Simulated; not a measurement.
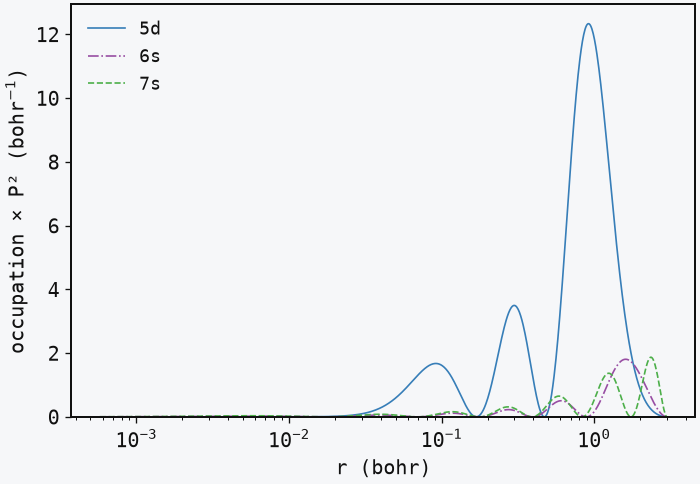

Fig. 1: The radial probability densities P² of 5d, 7s and 6s, each times its occupation. 5d: outer maximum at 0.917 bohr, ⟨r⟩ = 1.06 bohr, 2 nodes, eigenvalue −20.0 eV; 6s: outer maximum at 1.61 bohr, ⟨r⟩ = 1.65 bohr, 5 nodes, eigenvalue 5.21 eV; 7s: outer maximum at 2.36 bohr, ⟨r⟩ = 1.85 bohr, 6 nodes, eigenvalue 81.5 eV.

# Run report: Fr⁻, atomic calculation

- system: Fr⁻ (Z = 87, 88 electrons) in the configuration [Rn] 7s2. It sits in a hard spherical wall of radius 3 bohr.
- method: scalar-relativistic Kohn-Sham, LDA (Slater exchange, Perdew-Wang correlation), spin-polarised, spherical densities, finite nucleus (the in-house radial solver)

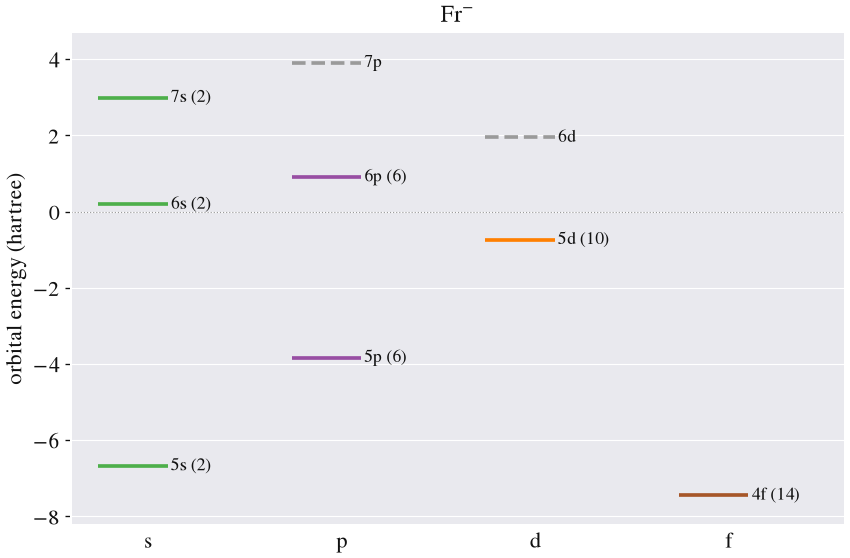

Fig. 2: The outer levels are drawn (occupations in brackets, empty levels dashed). The highest occupied level is 7s at 3.00 hartree. The highest 4 occupied levels, from the top down, are 7s (3.00 hartree), 6p (0.909 hartree), 6s (0.191 hartree), 5d (−0.736 hartree). The wall pushes the highest level above zero, where only the wall holds the electron in. The order isn't aufbau: the empty 6d level lies under the highest occupied one.

Input and output of the run follow.

### Input
```
Z 87
configuration [Rn] 7s2 6d0 7p0
relativity scalar-relativistic
functional lda,pw
spin polarised
nucleus finite rms 5.6951 fm
wall 3 bohr
c 137.035999084
```

Energies in input and log are in hartree, lengths in bohr (the nuclear radius in fm).

### Output
```
1s      1   1.0000       -3718.56783013
2s      1   1.0000        -679.10499211
2p      1   3.0000        -574.34767020
3s      1   1.0000        -166.33040611
3p      1   3.0000        -136.79314407
3d      1   5.0000        -108.82189684
4s      1   1.0000         -39.03720339
4p      1   3.0000         -29.36547752
4d      1   5.0000         -18.85910475
4f      1   7.0000          -7.44485331
5s      1   1.0000          -6.67470531
5p      1   3.0000          -3.83109446
5d      1   5.0000          -0.73580719
6s      1   1.0000           0.19141746
6p      1   3.0000           0.90936742
7s      1   1.0000           2.99512734
6d      1   0.0000           1.94618522
7p      1   0.0000           3.91061148
1s      2   1.0000       -3718.56783013
2s      2   1.0000        -679.10499211
2p      2   3.0000        -574.34767020
3s      2   1.0000        -166.33040611
3p      2   3.0000        -136.79314407
3d      2   5.0000        -108.82189684
4s      2   1.0000         -39.03720339
4p      2   3.0000         -29.36547752
4d      2   5.0000         -18.85910475
4f      2   7.0000          -7.44485331
5s      2   1.0000          -6.67470531
5p      2   3.0000          -3.83109446
5d      2   5.0000          -0.73580719
6s      2   1.0000           0.19141746
6p      2   3.0000           0.90936742
7s      2   1.0000           2.99512734
6d      2   0.0000           1.94618522
7p      2   0.0000           3.91061148
Etot -24228.370714676003
Ekin 27896.684442680857
Encl -61010.72541794433
Eh 9303.240905541697
Exc -417.57064495422577
err 1.0623799881752047e-08
it 13
```

### Orbitals

```tsv
orbital	occupation	energy (eV)	⟨r⟩ (bohr)	outer maximum (bohr)
1s up	1	−101187.4	0.01481	0.00896
1s down	1	−101187.4	0.01481	0.00896
2s up	1	−18479.4	0.06226	0.0526
2s down	1	−18479.4	0.06226	0.0526
2p up	3	−15628.8	0.05720	0.0443
2p down	3	−15628.8	0.05720	0.0443
3s up	1	−4526.1	0.1606	0.148
3s down	1	−4526.1	0.1606	0.148
3p up	3	−3722.3	0.1636	0.150
3p down	3	−3722.3	0.1636	0.150
3d up	5	−2961.2	0.1484	0.122
3d down	5	−2961.2	0.1484	0.122
4s up	1	−1062.3	0.3506	0.332
4s down	1	−1062.3	0.3506	0.332
4p up	3	−799.075	0.3755	0.352
4p down	3	−799.075	0.3755	0.352
4d up	5	−513.182	0.3919	0.356
4d down	5	−513.182	0.3919	0.356
4f up	7	−202.585	0.3979	0.314
4f down	7	−202.585	0.3979	0.314
5s up	1	−181.628	0.7526	0.705
5s down	1	−181.628	0.7526	0.705
5p up	3	−104.249	0.8546	0.785
5p down	3	−104.249	0.8546	0.785
5d up	5	−20.022	1.061	0.917
5d down	5	−20.022	1.061	0.917
6s up	1	5.209	1.655	1.61
6s down	1	5.209	1.655	1.61
6p up	3	24.745	1.798	1.85
6p down	3	24.745	1.798	1.85
6d up	0	52.958	1.880	2.10
6d down	0	52.958	1.880	2.10
7s up	1	81.502	1.846	2.36
7s down	1	81.502	1.846	2.36
7p up	0	106.413	1.810	2.43
7p down	0	106.413	1.810	2.43
```

### Slater integrals of the outer shells (hartree)

```
 integral   value
F0(7s,7s)  0.4836
F0(7s,6p)  0.4856
G1(7s,6p)  0.0714
F0(7s,6s)  0.5052
G0(7s,6s)  0.0495
F0(7s,5d)  0.5893
G2(7s,5d)  0.0756
F0(7s,6d)  0.4757
G2(7s,6d)  0.1095
F0(6p,6p)  0.4996
F2(6p,6p)  0.2925
F0(6p,6s)  0.5181
G1(6p,6s)  0.3513
F0(6p,5d)  0.5804
F2(6p,5d)  0.2204
G1(6p,5d)  0.0825
G3(6p,5d)  0.0762
F0(6p,6d)  0.4855
F2(6p,6d)  0.2707
G1(6p,6d)  0.3010
```

### Summary

- outcome: converged
- total energy: −24228.3707 hartree
- kinetic energy: 27896.6844 hartree
- electron–nucleus energy: −61010.7254 hartree
- Hartree energy: 9303.2409 hartree
- exchange–correlation energy: −417.570645 hartree
- radius at density 0.001 e/bohr³: 2.93 bohr
- pressure on the wall: 2860 GPa
- SCF iterations: 13
- hardware: 1 CPU thread, shared host

The run behind this took 0.35 s of wall time on one thread (processor not recorded).
